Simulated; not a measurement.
# How the atoms of SiGe vibrate

SiGe, cubic, space group Pm3̄m (No. 221). The arrows show how the atoms move in one of the vibrations at the zone centre; half a period later all arrows turn round. Modes computed with LDA by linear response, at the computed lattice constants.

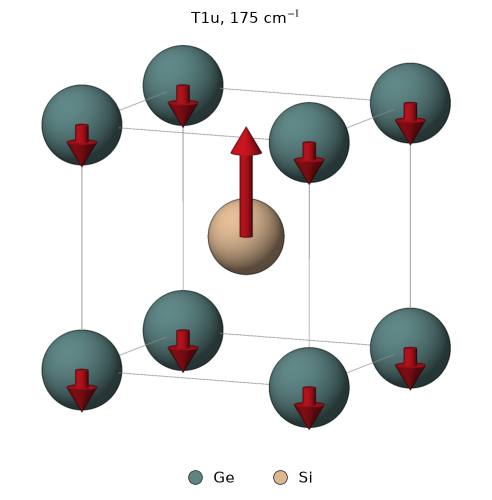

The T1u mode at 175 cm⁻¹ is threefold, so the motion can also point elsewhere; in it the Si and Ge atoms move against each other, Si 2.6 times as far as Ge, the inverse of their mass ratio.

Away from the zone centre this structure has imaginary frequencies with LDA, so it isn't stable at this level.

The structure was drawn up for calculations; no measured crystal of this kind stands behind it.

Run time: 6.5 s on 4 threads of Arm Neoverse V2, shared host (DFPT phonons, LDA, SiGe, 2 atoms, k-mesh 12×12×12, cutoff 420 eV).
